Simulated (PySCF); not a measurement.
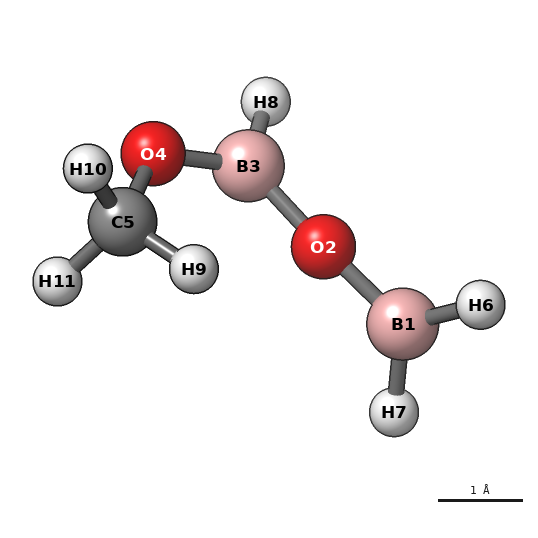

The view is orthographic, and the bar gives the scale. The computed structure is the end point of a PBE0-D3(BJ)/def2-SVP optimisation. No frequency run is at hand to confirm it as a minimum.

Write Cartesian coordinates in Å in the frame of the picture: x to the right, y up, z towards the viewer, origin at the mean of the atomic positions.

```xyz
11
CH6B2O2
B    1.85  -0.99  -0.43
O    0.90  -0.07  -0.59
B    0.00   0.90  -0.87
O   -1.14   1.04  -0.17
C   -1.50   0.23   0.92
H    2.78  -0.76   0.31
H    1.74  -2.05  -1.03
H    0.21   1.66  -1.78
H   -0.65  -0.34   1.32
H   -1.92   0.87   1.71
H   -2.28  -0.49   0.61
```

Time and hardware: the PBE0-D3(BJ)/def2-SVP geometry optimisation behind this (11 atoms in its input) took 29 s of wall time on one thread of Intel Xeon Platinum 8488C, with a peak memory of 0.42 GiB. The host was shared with other jobs.
